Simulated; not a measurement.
GePH4OF3: molecular dynamics (part 1 of 4)

- system: GePH4OF3
- method: RHF/def2-SVP

It belongs to a series of runs on one base structure; here: dynamics from the highest image of the converged band. Figures and captions count atoms from 1; the log counts them from 0 in places.

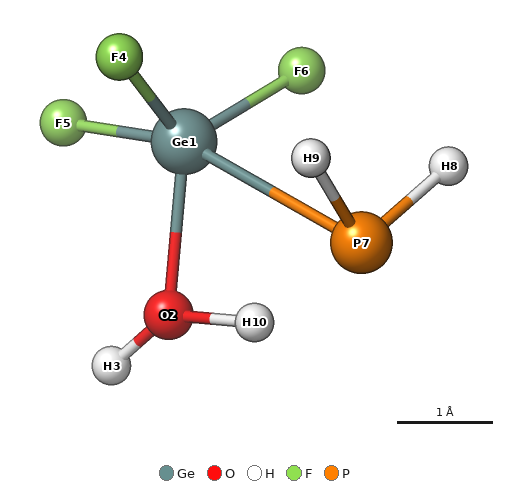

**Figure 1.** The starting structure (ball-and-stick view, seen at a tilt; atoms are numbered from 1 in the order of the input). Sticks mark near contacts.

The input
```yaml
crystal:
  periodic: [false, false, false]
  atoms:
    - { symbol: Ge, position_ang: [0.041526, -0.288179, 0.05493] }
    - { symbol: O, position_ang: [-0.092189, -0.181933, 1.878585] }
    - { symbol: H, position_ang: [-0.557462, 0.466065, 2.403915] }
    - { symbol: F, position_ang: [1.452878, 0.245579, -0.727025] }
    - { symbol: F, position_ang: [-0.902756, 1.12606, -0.161183] }
    - { symbol: F, position_ang: [-0.951955, -1.373432, -0.795679] }
    - { symbol: P, position_ang: [1.43286, -2.40071, 1.146428] }
    - { symbol: H, position_ang: [0.687665, -3.191936, 0.263739] }
    - { symbol: H, position_ang: [2.492187, -1.969802, 0.338535] }
    - { symbol: H, position_ang: [0.578847, -1.185911, 1.971356] }
basis:
  gaussian: { orbitals: def2-SVP }
hamiltonian:
  xc: hf
md:
  timestep: 0.5
  n_steps: 200
  ensemble: nve
  temperature: 100.0
  initial_velocities: maxwell_boltzmann
  seed: 9987
```

Launched with:
```bash
dft run input.yaml --threads 2 --pin off --max-ram 3072MiB --backend cpu --events-out ev --progress --plain --runs-dir out
```

Output
```
Engine: dft, x86_64-unknown-linux-gnu
Functional definition: HF
  exchange = exact_x
  correlation = 0
1292 factors; integrals over basis functions are off by at most 5.0e-4 eV
mean field evaluation 1: about -75941.7627 eV, gradient 4.8e1 eV
mean field evaluation 2: about -75941.8241 eV, gradient 4.8e1 eV
mean field evaluation 4: about -75946.0306 eV, gradient 2.9e0 eV
mean field evaluation 8: about -75946.0789 eV, gradient 1.1e-1 eV
mean field -75946.07899335 eV, -2790.9669249044 hartree, gradient 2.5e-5 eV, S^2 0.000000; 0 other end points of the search recorded, 0 dependent functions left out
the calculation of the forces begins
reference -75946.07899335 eV, -2790.9669249044 hartree; 43, 43 occupied and 83, 83 virtual orbitals, 1292 factors
md step     0: t =     0.00 fs  T =   100.0 K  F+E_penalty+E_count = -75946.07899335 eV  E_kin = 0.103408 eV  conserved = -75945.97558535 eV  (35 SCF iters)
these checks for a lower state are left out or cut short: starts, cluster_reference, orbital_swaps, neighbouring_geometries, increment
1292 factors; integrals over basis functions are off by at most 5.0e-4 eV
mean field evaluation 16: about -75946.0768 eV, gradient 3.9e-4 eV
mean field -75946.07676649 eV, -2790.9668430689 hartree, gradient 4.8e-5 eV, S^2 0.000000; 0 other end points of the search recorded, 0 dependent functions left out
the calculation of the forces begins
reference -75946.07676649 eV, -2790.9668430689 hartree; 43, 43 occupied and 83, 83 virtual orbitals, 1292 factors
md step     1: t =     0.50 fs  T =    97.9 K  F+E_penalty+E_count = -75946.07676649 eV  E_kin = 0.101247 eV  conserved = -75945.97551974 eV  (38 SCF iters)
[... from here on the SCF iterations and repeated set-up lines of each step are left out, up to the last step ...]
md step     2: t =     1.00 fs  T =    92.5 K  F+E_penalty+E_count = -75946.07102834 eV  E_kin = 0.095661 eV  conserved = -75945.97536744 eV  (38 SCF iters)
md step     3: t =     1.50 fs  T =    86.0 K  F+E_penalty+E_count = -75946.06414451 eV  E_kin = 0.088940 eV  conserved = -75945.97520450 eV  (38 SCF iters)
md step     4: t =     2.00 fs  T =    80.8 K  F+E_penalty+E_count = -75946.05867309 eV  E_kin = 0.083575 eV  conserved = -75945.97509778 eV  (38 SCF iters)
md step     5: t =     2.50 fs  T =    78.5 K  F+E_penalty+E_count = -75946.05630227 eV  E_kin = 0.081219 eV  conserved = -75945.97508347 eV  (37 SCF iters)
md step     6: t =     3.00 fs  T =    79.4 K  F+E_penalty+E_count = -75946.05726758 eV  E_kin = 0.082109 eV  conserved = -75945.97515897 eV  (37 SCF iters)
md step     7: t =     3.50 fs  T =    82.3 K  F+E_penalty+E_count = -75946.06039715 eV  E_kin = 0.085115 eV  conserved = -75945.97528254 eV  (37 SCF iters)
md step     8: t =     4.00 fs  T =    85.5 K  F+E_penalty+E_count = -75946.06378041 eV  E_kin = 0.088396 eV  conserved = -75945.97538461 eV  (38 SCF iters)
md step     9: t =     4.50 fs  T =    87.5 K  F+E_penalty+E_count = -75946.06587034 eV  E_kin = 0.090477 eV  conserved = -75945.97539339 eV  (38 SCF iters)
md step    10: t =     5.00 fs  T =    88.3 K  F+E_penalty+E_count = -75946.06658272 eV  E_kin = 0.091305 eV  conserved = -75945.97527755 eV  (38 SCF iters)
md step    11: t =     5.50 fs  T =    89.6 K  F+E_penalty+E_count = -75946.06774473 eV  E_kin = 0.092664 eV  conserved = -75945.97508059 eV  (38 SCF iters)
md step    12: t =     6.00 fs  T =    94.3 K  F+E_penalty+E_count = -75946.07240618 eV  E_kin = 0.097497 eV  conserved = -75945.97490917 eV  (37 SCF iters)
md step    13: t =     6.50 fs  T =   104.8 K  F+E_penalty+E_count = -75946.08323436 eV  E_kin = 0.108372 eV  conserved = -75945.97486284 eV  (37 SCF iters)
md step    14: t =     7.00 fs  T =   121.9 K  F+E_penalty+E_count = -75946.10104479 eV  E_kin = 0.126086 eV  conserved = -75945.97495895 eV  (37 SCF iters)
md step    15: t =     7.50 fs  T =   144.5 K  F+E_penalty+E_count = -75946.12455710 eV  E_kin = 0.149430 eV  conserved = -75945.97512756 eV  (37 SCF iters)
md step    16: t =     8.00 fs  T =   170.4 K  F+E_penalty+E_count = -75946.15144956 eV  E_kin = 0.176169 eV  conserved = -75945.97528070 eV  (36 SCF iters)
md step    17: t =     8.50 fs  T =   197.6 K  F+E_penalty+E_count = -75946.17971414 eV  E_kin = 0.204333 eV  conserved = -75945.97538103 eV  (37 SCF iters)
md step    18: t =     9.00 fs  T =   225.2 K  F+E_penalty+E_count = -75946.20828880 eV  E_kin = 0.232841 eV  conserved = -75945.97544781 eV  (59 SCF iters)
md step    19: t =     9.50 fs  T =   252.7 K  F+E_penalty+E_count = -75946.23682320 eV  E_kin = 0.261314 eV  conserved = -75945.97550968 eV  (36 SCF iters)
md step    20: t =    10.00 fs  T =   280.1 K  F+E_penalty+E_count = -75946.26522206 eV  E_kin = 0.289663 eV  conserved = -75945.97555902 eV  (36 SCF iters)
md step    21: t =    10.50 fs  T =   307.6 K  F+E_penalty+E_count = -75946.29361619 eV  E_kin = 0.318056 eV  conserved = -75945.97556038 eV  (36 SCF iters)
md step    22: t =    11.00 fs  T =   335.7 K  F+E_penalty+E_count = -75946.32266733 eV  E_kin = 0.347148 eV  conserved = -75945.97551891 eV  (36 SCF iters)
md step    23: t =    11.50 fs  T =   365.3 K  F+E_penalty+E_count = -75946.35331638 eV  E_kin = 0.377783 eV  conserved = -75945.97553342 eV  (36 SCF iters)
md step    24: t =    12.00 fs  T =   396.1 K  F+E_penalty+E_count = -75946.38535814 eV  E_kin = 0.409631 eV  conserved = -75945.97572755 eV  (36 SCF iters)
md step    25: t =    12.50 fs  T =   425.3 K  F+E_penalty+E_count = -75946.41589316 eV  E_kin = 0.439814 eV  conserved = -75945.97607914 eV  (36 SCF iters)
md step    26: t =    13.00 fs  T =   448.3 K  F+E_penalty+E_count = -75946.43989727 eV  E_kin = 0.463528 eV  conserved = -75945.97636936 eV  (36 SCF iters)
md step    27: t =    13.50 fs  T =   461.4 K  F+E_penalty+E_count = -75946.45345327 eV  E_kin = 0.477088 eV  conserved = -75945.97636522 eV  (36 SCF iters)
md step    28: t =    14.00 fs  T =   465.2 K  F+E_penalty+E_count = -75946.45706307 eV  E_kin = 0.481025 eV  conserved = -75945.97603845 eV  (36 SCF iters)
md step    29: t =    14.50 fs  T =   464.6 K  F+E_penalty+E_count = -75946.45601472 eV  E_kin = 0.480443 eV  conserved = -75945.97557221 eV  (36 SCF iters)
md step    30: t =    15.00 fs  T =   466.6 K  F+E_penalty+E_count = -75946.45770133 eV  E_kin = 0.482520 eV  conserved = -75945.97518146 eV  (36 SCF iters)
md step    31: t =    15.50 fs  T =   477.2 K  F+E_penalty+E_count = -75946.46840345 eV  E_kin = 0.493436 eV  conserved = -75945.97496697 eV  (36 SCF iters)
md step    32: t =    16.00 fs  T =   499.7 K  F+E_penalty+E_count = -75946.49166880 eV  E_kin = 0.516747 eV  conserved = -75945.97492178 eV  (36 SCF iters)
md step    33: t =    16.50 fs  T =   535.1 K  F+E_penalty+E_count = -75946.52830603 eV  E_kin = 0.553288 eV  conserved = -75945.97501765 eV  (36 SCF iters)
md step    34: t =    17.00 fs  T =   581.7 K  F+E_penalty+E_count = -75946.57679655 eV  E_kin = 0.601543 eV  conserved = -75945.97525334 eV  (36 SCF iters)
md step    35: t =    17.50 fs  T =   636.1 K  F+E_penalty+E_count = -75946.63342247 eV  E_kin = 0.657801 eV  conserved = -75945.97562155 eV  (36 SCF iters)
md step    36: t =    18.00 fs  T =   692.9 K  F+E_penalty+E_count = -75946.69253851 eV  E_kin = 0.716494 eV  conserved = -75945.97604439 eV  (36 SCF iters)
md step    37: t =    18.50 fs  T =   746.1 K  F+E_penalty+E_count = -75946.74791260 eV  E_kin = 0.771570 eV  conserved = -75945.97634303 eV  (35 SCF iters)
md step    38: t =    19.00 fs  T =   792.1 K  F+E_penalty+E_count = -75946.79546065 eV  E_kin = 0.819142 eV  conserved = -75945.97631830 eV  (36 SCF iters)
md step    39: t =    19.50 fs  T =   831.7 K  F+E_penalty+E_count = -75946.83603890 eV  E_kin = 0.860087 eV  conserved = -75945.97595140 eV  (36 SCF iters)
md step    40: t =    20.00 fs  T =   870.2 K  F+E_penalty+E_count = -75946.87536599 eV  E_kin = 0.899814 eV  conserved = -75945.97555247 eV  (36 SCF iters)
md step    41: t =    20.50 fs  T =   912.6 K  F+E_penalty+E_count = -75946.91923484 eV  E_kin = 0.943671 eV  conserved = -75945.97556419 eV  (36 SCF iters)
md step    42: t =    21.00 fs  T =   958.4 K  F+E_penalty+E_count = -75946.96711196 eV  E_kin = 0.991023 eV  conserved = -75945.97608945 eV  (36 SCF iters)
md step    43: t =    21.50 fs  T =  1000.0 K  F+E_penalty+E_count = -75947.01078470 eV  E_kin = 1.034064 eV  conserved = -75945.97672090 eV  (36 SCF iters)
md step    44: t =    22.00 fs  T =  1028.3 K  F+E_penalty+E_count = -75947.04030157 eV  E_kin = 1.063345 eV  conserved = -75945.97695671 eV  (36 SCF iters)
md step    45: t =    22.50 fs  T =  1039.3 K  F+E_penalty+E_count = -75947.05140836 eV  E_kin = 1.074740 eV  conserved = -75945.97666792 eV  (36 SCF iters)
md step    46: t =    23.00 fs  T =  1036.3 K  F+E_penalty+E_count = -75947.04776927 eV  E_kin = 1.071661 eV  conserved = -75945.97610824 eV  (36 SCF iters)
md step    47: t =    23.50 fs  T =  1026.9 K  F+E_penalty+E_count = -75947.03751880 eV  E_kin = 1.061919 eV  conserved = -75945.97559944 eV  (35 SCF iters)
md step    48: t =    24.00 fs  T =  1018.5 K  F+E_penalty+E_count = -75947.02846699 eV  E_kin = 1.053170 eV  conserved = -75945.97529692 eV  (36 SCF iters)
md step    49: t =    24.50 fs  T =  1015.7 K  F+E_penalty+E_count = -75947.02550632 eV  E_kin = 1.050316 eV  conserved = -75945.97519064 eV  (36 SCF iters)
md step    50: t =    25.00 fs  T =  1020.5 K  F+E_penalty+E_count = -75947.03047946 eV  E_kin = 1.055256 eV  conserved = -75945.97522391 eV  (35 SCF iters)
md step    51: t =    25.50 fs  T =  1032.4 K  F+E_penalty+E_count = -75947.04292072 eV  E_kin = 1.067554 eV  conserved = -75945.97536691 eV  (58 SCF iters)
md step    52: t =    26.00 fs  T =  1049.2 K  F+E_penalty+E_count = -75947.06059933 eV  E_kin = 1.085007 eV  conserved = -75945.97559195 eV  (35 SCF iters)
md step    53: t =    26.50 fs  T =  1067.9 K  F+E_penalty+E_count = -75947.08013758 eV  E_kin = 1.104329 eV  conserved = -75945.97580831 eV  (35 SCF iters)
md step    54: t =    27.00 fs  T =  1085.7 K  F+E_penalty+E_count = -75947.09852220 eV  E_kin = 1.122667 eV  conserved = -75945.97585515 eV  (36 SCF iters)
md step    55: t =    27.50 fs  T =  1102.3 K  F+E_penalty+E_count = -75947.11547723 eV  E_kin = 1.139858 eV  conserved = -75945.97561946 eV  (36 SCF iters)
md step    56: t =    28.00 fs  T =  1121.5 K  F+E_penalty+E_count = -75947.13491023 eV  E_kin = 1.159692 eV  conserved = -75945.97521854 eV  (36 SCF iters)
md step    57: t =    28.50 fs  T =  1148.7 K  F+E_penalty+E_count = -75947.16289826 eV  E_kin = 1.187881 eV  conserved = -75945.97501754 eV  (36 SCF iters)
md step    58: t =    29.00 fs  T =  1186.6 K  F+E_penalty+E_count = -75947.20234210 eV  E_kin = 1.227051 eV  conserved = -75945.97529152 eV  (36 SCF iters)
md step    59: t =    29.50 fs  T =  1231.3 K  F+E_penalty+E_count = -75947.24917201 eV  E_kin = 1.273299 eV  conserved = -75945.97587343 eV  (36 SCF iters)
md step    60: t =    30.00 fs  T =  1275.0 K  F+E_penalty+E_count = -75947.29482128 eV  E_kin = 1.318501 eV  conserved = -75945.97632047 eV  (36 SCF iters)
md step    61: t =    30.50 fs  T =  1311.4 K  F+E_penalty+E_count = -75947.33255169 eV  E_kin = 1.356138 eV  conserved = -75945.97641321 eV  (35 SCF iters)
md step    62: t =    31.00 fs  T =  1338.8 K  F+E_penalty+E_count = -75947.36075592 eV  E_kin = 1.384456 eV  conserved = -75945.97629980 eV  (36 SCF iters)
md step    63: t =    31.50 fs  T =  1358.6 K  F+E_penalty+E_count = -75947.38108411 eV  E_kin = 1.404894 eV  conserved = -75945.97618987 eV  (36 SCF iters)
md step    64: t =    32.00 fs  T =  1372.6 K  F+E_penalty+E_count = -75947.39545188 eV  E_kin = 1.419340 eV  conserved = -75945.97611172 eV  (36 SCF iters)
md step    65: t =    32.50 fs  T =  1382.3 K  F+E_penalty+E_count = -75947.40541124 eV  E_kin = 1.429421 eV  conserved = -75945.97599052 eV  (36 SCF iters)
md step    66: t =    33.00 fs  T =  1389.8 K  F+E_penalty+E_count = -75947.41302037 eV  E_kin = 1.437197 eV  conserved = -75945.97582320 eV  (36 SCF iters)
md step    67: t =    33.50 fs  T =  1397.5 K  F+E_penalty+E_count = -75947.42083806 eV  E_kin = 1.445132 eV  conserved = -75945.97570561 eV  (36 SCF iters)
md step    68: t =    34.00 fs  T =  1406.9 K  F+E_penalty+E_count = -75947.43057183 eV  E_kin = 1.454840 eV  conserved = -75945.97573197 eV  (36 SCF iters)
md step    69: t =    34.50 fs  T =  1417.6 K  F+E_penalty+E_count = -75947.44179938 eV  E_kin = 1.465916 eV  conserved = -75945.97588355 eV  (36 SCF iters)
md step    70: t =    35.00 fs  T =  1427.7 K  F+E_penalty+E_count = -75947.45236663 eV  E_kin = 1.476364 eV  conserved = -75945.97600248 eV  (36 SCF iters)
md step    71: t =    35.50 fs  T =  1436.0 K  F+E_penalty+E_count = -75947.46082774 eV  E_kin = 1.484944 eV  conserved = -75945.97588401 eV  (36 SCF iters)
md step    72: t =    36.00 fs  T =  1444.7 K  F+E_penalty+E_count = -75947.46940579 eV  E_kin = 1.493925 eV  conserved = -75945.97548097 eV  (35 SCF iters)
md step    73: t =    36.50 fs  T =  1459.7 K  F+E_penalty+E_count = -75947.48447391 eV  E_kin = 1.509433 eV  conserved = -75945.97504088 eV  (36 SCF iters)
md step    74: t =    37.00 fs  T =  1487.2 K  F+E_penalty+E_count = -75947.51278019 eV  E_kin = 1.537852 eV  conserved = -75945.97492825 eV  (36 SCF iters)
md step    75: t =    37.50 fs  T =  1528.8 K  F+E_penalty+E_count = -75947.55614528 eV  E_kin = 1.580913 eV  conserved = -75945.97523224 eV  (36 SCF iters)
md step    76: t =    38.00 fs  T =  1580.6 K  F+E_penalty+E_count = -75947.61011603 eV  E_kin = 1.634437 eV  conserved = -75945.97567922 eV  (36 SCF iters)
md step    77: t =    38.50 fs  T =  1636.0 K  F+E_penalty+E_count = -75947.66776305 eV  E_kin = 1.691767 eV  conserved = -75945.97599564 eV  (36 SCF iters)
md step    78: t =    39.00 fs  T =  1690.0 K  F+E_penalty+E_count = -75947.72371473 eV  E_kin = 1.747544 eV  conserved = -75945.97617096 eV  (36 SCF iters)
md step    79: t =    39.50 fs  T =  1739.1 K  F+E_penalty+E_count = -75947.77470485 eV  E_kin = 1.798404 eV  conserved = -75945.97630073 eV  (36 SCF iters)
md step    80: t =    40.00 fs  T =  1781.4 K  F+E_penalty+E_count = -75947.81847650 eV  E_kin = 1.842101 eV  conserved = -75945.97637583 eV  (36 SCF iters)
md step    81: t =    40.50 fs  T =  1815.7 K  F+E_penalty+E_count = -75947.85387360 eV  E_kin = 1.877543 eV  conserved = -75945.97633080 eV  (36 SCF iters)
md step    82: t =    41.00 fs  T =  1842.6 K  F+E_penalty+E_count = -75947.88162637 eV  E_kin = 1.905436 eV  conserved = -75945.97619025 eV  (36 SCF iters)
md step    83: t =    41.50 fs  T =  1864.3 K  F+E_penalty+E_count = -75947.90390043 eV  E_kin = 1.927821 eV  conserved = -75945.97607903 eV  (36 SCF iters)
md step    84: t =    42.00 fs  T =  1882.2 K  F+E_penalty+E_count = -75947.92242725 eV  E_kin = 1.946312 eV  conserved = -75945.97611530 eV  (59 SCF iters)
md step    85: t =    42.50 fs  T =  1895.9 K  F+E_penalty+E_count = -75947.93678703 eV  E_kin = 1.960489 eV  conserved = -75945.97629827 eV  (36 SCF iters)
md step    86: t =    43.00 fs  T =  1903.1 K  F+E_penalty+E_count = -75947.94447761 eV  E_kin = 1.967995 eV  conserved = -75945.97648249 eV  (35 SCF iters)
md step    87: t =    43.50 fs  T =  1901.8 K  F+E_penalty+E_count = -75947.94310123 eV  E_kin = 1.966625 eV  conserved = -75945.97647613 eV  (36 SCF iters)
md step    88: t =    44.00 fs  T =  1892.4 K  F+E_penalty+E_count = -75947.93311534 eV  E_kin = 1.956879 eV  conserved = -75945.97623663 eV  (36 SCF iters)
md step    89: t =    44.50 fs  T =  1878.3 K  F+E_penalty+E_count = -75947.91827969 eV  E_kin = 1.942296 eV  conserved = -75945.97598364 eV  (36 SCF iters)
md step    90: t =    45.00 fs  T =  1862.9 K  F+E_penalty+E_count = -75947.90241727 eV  E_kin = 1.926433 eV  conserved = -75945.97598410 eV  (35 SCF iters)
md step    91: t =    45.50 fs  T =  1846.6 K  F+E_penalty+E_count = -75947.88574020 eV  E_kin = 1.909574 eV  conserved = -75945.97616624 eV  (36 SCF iters)
md step    92: t =    46.00 fs  T =  1827.5 K  F+E_penalty+E_count = -75947.86596863 eV  E_kin = 1.889808 eV  conserved = -75945.97616023 eV  (36 SCF iters)
md step    93: t =    46.50 fs  T =  1806.0 K  F+E_penalty+E_count = -75947.84341397 eV  E_kin = 1.867572 eV  conserved = -75945.97584170 eV  (36 SCF iters)
md step    94: t =    47.00 fs  T =  1786.2 K  F+E_penalty+E_count = -75947.82263093 eV  E_kin = 1.847075 eV  conserved = -75945.97555564 eV  (36 SCF iters)
md step    95: t =    47.50 fs  T =  1771.6 K  F+E_penalty+E_count = -75947.80766043 eV  E_kin = 1.832026 eV  conserved = -75945.97563426 eV  (36 SCF iters)
md step    96: t =    48.00 fs  T =  1761.4 K  F+E_penalty+E_count = -75947.79736176 eV  E_kin = 1.821400 eV  conserved = -75945.97596170 eV  (35 SCF iters)
md step    97: t =    48.50 fs  T =  1751.0 K  F+E_penalty+E_count = -75947.78688626 eV  E_kin = 1.810700 eV  conserved = -75945.97618674 eV  (35 SCF iters)
md step    98: t =    49.00 fs  T =  1737.3 K  F+E_penalty+E_count = -75947.77265198 eV  E_kin = 1.796506 eV  conserved = -75945.97614629 eV  (35 SCF iters)
md step    99: t =    49.50 fs  T =  1720.3 K  F+E_penalty+E_count = -75947.75488860 eV  E_kin = 1.778937 eV  conserved = -75945.97595121 eV  (36 SCF iters)
md step   100: t =    50.00 fs  T =  1702.4 K  F+E_penalty+E_count = -75947.73621068 eV  E_kin = 1.760415 eV  conserved = -75945.97579577 eV  (36 SCF iters)
md step   101: t =    50.50 fs  T =  1685.5 K  F+E_penalty+E_count = -75947.71875668 eV  E_kin = 1.742968 eV  conserved = -75945.97578863 eV  (36 SCF iters)
md step   102: t =    51.00 fs  T =  1669.6 K  F+E_penalty+E_count = -75947.70245154 eV  E_kin = 1.726531 eV  conserved = -75945.97592011 eV  (36 SCF iters)
md step   103: t =    51.50 fs  T =  1652.6 K  F+E_penalty+E_count = -75947.68503039 eV  E_kin = 1.708904 eV  conserved = -75945.97612653 eV  (36 SCF iters)
md step   104: t =    52.00 fs  T =  1631.0 K  F+E_penalty+E_count = -75947.66296917 eV  E_kin = 1.686605 eV  conserved = -75945.97636463 eV  (35 SCF iters)
md step   105: t =    52.50 fs  T =  1601.2 K  F+E_penalty+E_count = -75947.63231606 eV  E_kin = 1.655720 eV  conserved = -75945.97659560 eV  (36 SCF iters)
md step   106: t =    53.00 fs  T =  1559.8 K  F+E_penalty+E_count = -75947.58960717 eV  E_kin = 1.612918 eV  conserved = -75945.97668918 eV  (35 SCF iters)
md step   107: t =    53.50 fs  T =  1506.3 K  F+E_penalty+E_count = -75947.53404366 eV  E_kin = 1.557622 eV  conserved = -75945.97642169 eV  (35 SCF iters)
```

Run time: the run behind this (10 atoms in its input) needed 4.8 min of wall time on 2 threads of Intel Xeon 6975P-C (Granite Rapids), with a peak memory of 0.35 GiB. The host was shared, so the time is rough. The program was a development build.
